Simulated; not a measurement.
# Layer-resolved density of states of Cl/Fe(110)

The density of states of Cl/Fe(110), projected onto the atoms of each layer (PBEsol, 7 × 7 k-points in the plane). Symbols along the top name the layers, the dashed line is the Fermi level. The brightest or darkest 1 % of values share one colour.

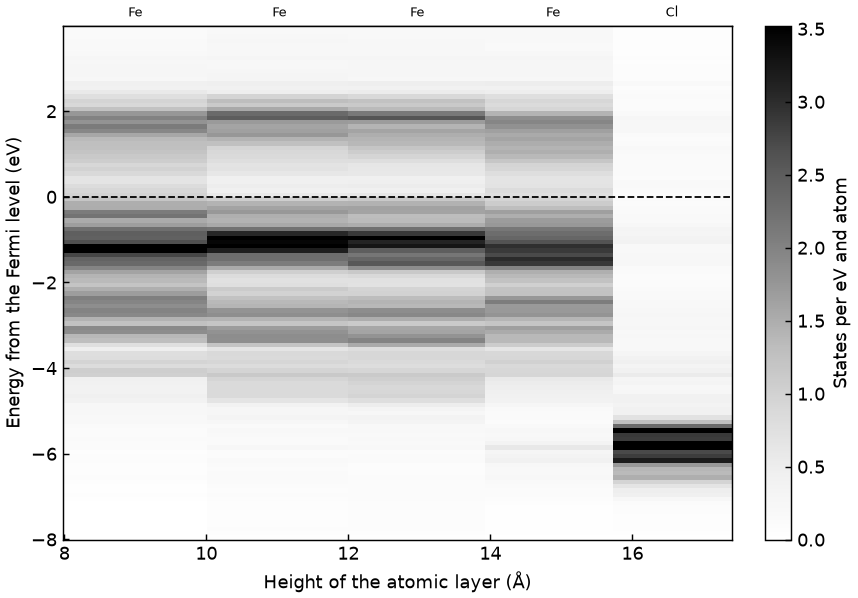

The filled Cl states in this window gather around −5.8 eV: 67 % of them lie within 0.75 eV of it. Within 1 eV of the Fermi level the Fe layer at 9.0 Å has the most states, 1.40 per eV and atom, and the Cl layer at 16.6 Å (one atom a cell, where full layers have four) the fewest, 0.18. There is one Cl atom to 23.3 Å² of surface. Cl sits on the upper face alone. The lower face is bare.

Unless a measurement is named, the values are calculated.

Cost of the run (relaxation of atoms and DOS, PBEsol, spin-polarised, Fe16Cl, 17 atoms, k-mesh 7×7×1, cutoff 420 eV): 16 min of wall time on 4 threads of Arm Neoverse V1, shared host.
